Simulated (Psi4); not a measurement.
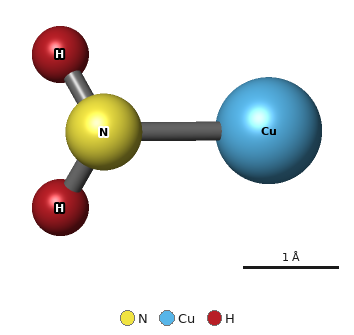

*The input geometry (ball-and-stick view, seen on its broad side). Sticks mark near contacts.*

Bond lengths as drawn: Cu–N 1.83 Å and H–N 1.02 Å.

## Single-point calculation of CuNH$_{2}$

CuNH$_{2}$, SMILES [NH2][Cu], computed with r2SCAN/6-31G*, RKS (Psi4 1.11).

The geometry comes from this level: PBE0-D4/def2-TZVP.

## The input (input.inp)
```
memory 1600 MB

molecule {
  0 1
  N     -0.277300     0.250900     0.117500
  Cu     1.383600    -0.301600     0.652600
  H     -0.862400    -0.581500     0.055500
  H     -0.188400     0.571900    -0.845900
  symmetry c1
}

set puream true
set scf_type pk
set dft_radial_points 15
set dft_spherical_points 26

energy("r2scan/6-31G*")
```

Launch command:
```bash
psi4 -i input.inp -o input.out -n 1
```

## Log
```
Psi4 1.11 release

   => Loading Basis Set <=

    Name: 6-31G*
    Role: ORBITAL
    Keyword: BASIS

         ---------------------------------------------------------
                                   SCF
                              RKS Reference
                        1 Threads,   1525 MiB Core
         ---------------------------------------------------------

  ==> Geometry <==

    Molecular point group: c1
    Full point group: C1

    Geometry (in Angstrom), charge = 0, multiplicity = 1:

       Center              X                  Y                   Z               Mass
    ------------   -----------------  -----------------  -----------------  -----------------
         N           -1.317566779321     0.446925326116    -0.413437590722    14.003074004430
         CU           0.343333220679    -0.105574673884     0.121662409278    62.929597720000
         H           -1.902666779321    -0.385474673884    -0.475437590722     1.007825032230
         H           -1.228666779321     0.767925326116    -1.376837590722     1.007825032230

  Running in c1 symmetry.

  Rotational constants: A =      9.28570  B =      0.37218  C =      0.36571 [cm^-1]
  Rotational constants: A = 278378.42078  B =  11157.72144  C =  10963.59142 [MHz]
  Nuclear repulsion =   79.397725323578655

  Charge       = 0
  Multiplicity = 1
  Electrons    = 38
  Nalpha       = 19
  Nbeta        = 19

  ==> Algorithm <==

  SCF Algorithm Type is PK.
  DIIS enabled.
  MOM disabled.
  Fractional occupation disabled.
  Guess Type is SAD.
  Energy threshold   = 1.00e-06
  Density threshold  = 1.00e-06
  Integral threshold = 1.00e-12

  ==> Primary Basis <==

  Basis Set: 6-31G*
    Blend: 6-31G*
    Number of shells: 22
    Number of basis functions: 52
    Number of Cartesian functions: 58
    Spherical Harmonics?: true
    Max angular momentum: 3

  ==> DFT Potential <==

   => LibXC <=

    Version 7.1.2

   => Composite Functional: R2SCAN <=

    r2SCAN Meta-GGA XC Functional  (0.1021/acs.jpclett.0c02405)

    Deriv               =              1
    GGA                 =           TRUE
    Meta                =           TRUE

    Exchange Hybrid     =          FALSE
    MP2 Hybrid          =          FALSE

   => Exchange Functionals <=

    1.0000   XC_MGGA_X_R2SCAN

   => Correlation Functionals <=

    1.0000   XC_MGGA_C_R2SCAN

   => LibXC Density Thresholds  <==

    XC_MGGA_C_R2SCAN:  1.00E-15
    XC_MGGA_X_R2SCAN:  1.00E-11

   => Molecular Quadrature <=

    Radial Scheme          =       TREUTLER
    Pruning Scheme         =           NONE
    Nuclear Scheme         =       TREUTLER

    Blocking Scheme        =         OCTREE
    BS radius alpha        =              1
    Pruning alpha          =              1
    Radial Points          =             15
    Spherical Points       =             26
    Total Points           =           1527
    Total Blocks           =             23
    Max Points             =            168
    Max Functions          =             52
    Weights Tolerance      =       1.00E-15

  ==> Integral Setup <==

  Using in-core PK algorithm.
   Calculation information:
      Number of atoms:                   4
      Number of AO shells:              22
      Number of primitives:             66
      Number of atomic orbitals:        58
      Number of basis functions:        52

      Integral cutoff                 1.00e-12
      Number of threads:                 1

  Performing in-core PK
  Using 1900262 doubles for integral storage.
  We computed 31358 shell quartets total.
  Whereas there are 32131 unique shell quartets.

  ==> DiskJK: Disk-Based J/K Matrices <==

    J tasked:                  Yes
    K tasked:                   No
    wK tasked:                  No
    Memory [MiB]:             1138
    Schwarz Cutoff:          1E-12

  Cached 100.0% of DFT collocation blocks in 0.005 [GiB].

  Minimum eigenvalue in the overlap matrix is 2.7006200218E-02.
  Reciprocal condition number of the overlap matrix is 6.1686436894E-03.
    Using symmetric orthogonalization.

  ==> Pre-Iterations <==

  SCF Guess: Superposition of Atomic Densities via on-the-fly atomic UHF (no occupation information).

   -------------------------
    Irrep   Nso     Nmo
   -------------------------
     A         52      52
   -------------------------
    Total      52      52
   -------------------------

  ==> Iterations <==

                        Total Energy        Delta E     RMS |[F,P]|

   @RKS iter SAD: -1693.82474169992292   -1.69382e+03   0.00000e+00
   @RKS iter   1: -1693.54541414235678    2.79328e-01   6.19768e-02 DIIS/ADIIS
   @RKS iter   2: -1658.43546427270758    3.51099e+01   1.29452e-01 ADIIS
   @RKS iter   3: -1694.85903680357228   -3.64236e+01   4.42492e-02 DIIS/ADIIS
   @RKS iter   4: -1695.97497056310294   -1.11593e+00   1.53464e-02 DIIS/ADIIS
   @RKS iter   5: -1696.17370816021639   -1.98738e-01   9.96523e-03 DIIS/ADIIS
   @RKS iter   6: -1696.26053282285761   -8.68247e-02   6.05061e-03 DIIS/ADIIS
   @RKS iter   7: -1696.28662904172484   -2.60962e-02   1.39449e-03 DIIS/ADIIS
   @RKS iter   8: -1696.28824530647012   -1.61626e-03   5.35349e-04 DIIS/ADIIS
   @RKS iter   9: -1696.28849095358328   -2.45647e-04   6.92085e-05 DIIS
   @RKS iter  10: -1696.28849553042892   -4.57685e-06   1.79312e-05 DIIS
   @RKS iter  11: -1696.28849578412223   -2.53693e-07   5.78036e-06 DIIS
   @RKS iter  12: -1696.28849582057478   -3.64525e-08   1.41524e-06 DIIS
   @RKS iter  13: -1696.28849582238149   -1.80671e-09   6.40107e-08 DIIS
  Energy and wave function converged.

  ==> Post-Iterations <==

   Electrons on quadrature grid:
      Ntotal   =   38.0006616558 ; deviation = 6.617e-04

    Orbital Energies [Eh]
    ---------------------

    Doubly Occupied:

       1A   -323.104719     2A    -38.312819     3A    -33.625501
       4A    -33.615609     5A    -33.615351     6A    -14.133464
       7A     -4.157932     8A     -2.695711     9A     -2.666825
      10A     -2.665809    11A     -0.764425    12A     -0.395978
      13A     -0.315548    14A     -0.226188    15A     -0.180882
      16A     -0.172582    17A     -0.161047    18A     -0.157375
      19A     -0.153920

    Virtual:

      20A     -0.099607    21A      0.002853    22A      0.014077
      23A      0.056303    24A      0.165572    25A      0.179271
      26A      0.213205    27A      0.264331    28A      0.275289
      29A      0.392656    30A      0.766884    31A      0.767323
      32A      0.793041    33A      0.956346    34A      0.997773
      35A      1.296636    36A      1.644085    37A      1.658718
      38A      1.708517    39A      2.005136    40A      2.010469
      41A      2.066682    42A      2.107102    43A      2.111442
      44A      2.376623    45A      2.406106    46A      2.426431
      47A      2.427139    48A      2.447469    49A      2.536451
      50A      2.596127    51A      2.607752    52A      2.982287

    Final Occupation by Irrep:
              A
    DOCC [    19 ]
    NA   [    19 ]
    NB   [    19 ]

  @RKS Final Energy: -1696.28849582238149

   => Energetics <=

    Nuclear Repulsion Energy =             79.3977253235786549
    One-Electron Energy =               -2522.5942252151426146
    Two-Electron Energy =                 822.0645970072791897
    DFT Exchange-Correlation Energy =     -75.1565929380965940
    Empirical Dispersion Energy =           0.0000000000000000
    VV10 Nonlocal Energy =                  0.0000000000000000
    Total Energy =                      -1696.2884958223814920

Computation Completed

Properties will be evaluated at   0.000000,   0.000000,   0.000000 [a0]

Properties computed using the SCF density matrix

 Multipole Moments:

 ------------------------------------------------------------------------------------
     Multipole            Electronic (a.u.)      Nuclear  (a.u.)        Total (a.u.)
 ------------------------------------------------------------------------------------

 L = 1.  Multiply by 2.5417464519 to convert [e a0] to [Debye]
 Dipole X            :          5.3677357           -4.5308784            0.8368572
 Dipole Y            :         -1.3364689            0.8489829           -0.4874860
 Dipole Z            :          2.3040051           -2.3019292            0.0020760
 Magnitude           :                                                    0.9684921

 ------------------------------------------------------------------------------------

	total time  =          1 seconds =       0.02 minutes

    Psi4 run time: 0:00:00.75
```

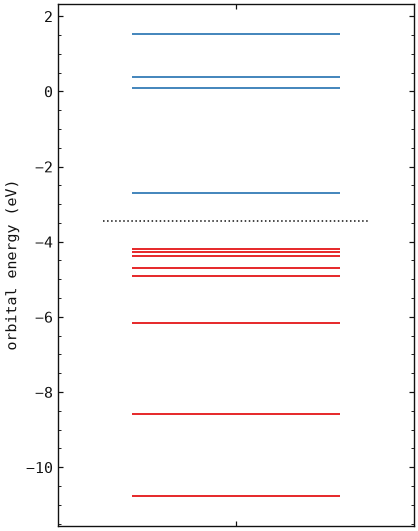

*Orbital energies near the frontier; the dotted line parts filled from empty levels, and levels within 0.02 eV of each other stand side by side.*

Highest filled −4.19 eV, lowest empty −2.71 eV, 1.48 eV apart.

## Results in brief

- outcome: converged
- total energy: −1696.288496 hartree
- basis functions: 52
- HOMO: −4.19 eV
- LUMO: −2.71 eV
- dipole moment: 2.46 D
- hardware: 1 thread of Intel Xeon (Granite Rapids), 64 GiB of memory available, shared host
- wall time: 1.6 s
- peak memory: 0.23 GiB

## Remarks

These settings are looser than, or depart from, a standard set-up, so the numbers are not reference values for this system.
